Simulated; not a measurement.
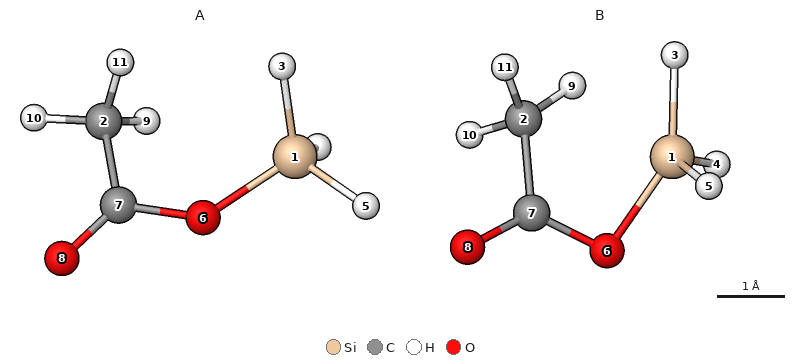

Two geometries of C2H6O2Si (started from a transition state, displaced along its imaginary mode), drawn at one scale. One is the start of a relaxation, the other its converged end. The picture is a ball-and-stick view, seen at a tilt.

These are results of RKS PBE0-D4/def2-TZVP, not measurements. Settings: force threshold 0.005 eV/Å; at most 200 steps.

Q: Which geometry has the lower energy?

A: Structure A is the relaxed one. Over 24 accepted moves (26 points after the start) the energy falls by 228.3 kJ/mol. The largest force component goes from 4.9 to 0.0014 eV/Å. The line search rejected the trial steps at points 18, 25 of the run, counted from 0. The atom that moves furthest after the best rigid fit is H5 (0.95 Å). Largest moves by element: H 0.95 Å, O 0.84 Å, Si 0.42 Å, C 0.41 Å. Near-neighbour distances that change, for instance: Si1–C2 2.359 → 3.100 Å, Si1–C7 2.267 → 2.752 Å, O6–C7 1.279 → 1.354 Å, Si1–O6 1.729 → 1.662 Å. Among the angles between lasting bonds that change: H3–Si1–O6 146.9° → 110.4°, Si1–O6–C7 96.6° → 131.5°, H4–Si1–O6 93.9° → 110.4°. Among other motions, groups turn about Si1–O6 by about 70°, C2–C7 by about 60°, O6–C7 by about 40°.

Cost: a run of the PBE0-D4/def2-TZVP calculation behind this (11 atoms in its input) took 93 s (wall time) on 4 threads of Arm Neoverse V1. Launch command: `dft run in.yaml --threads 4 --pin off --events-out ev --progress --plain --max-ram 9574MiB`. The host was shared, and the program was a development build.
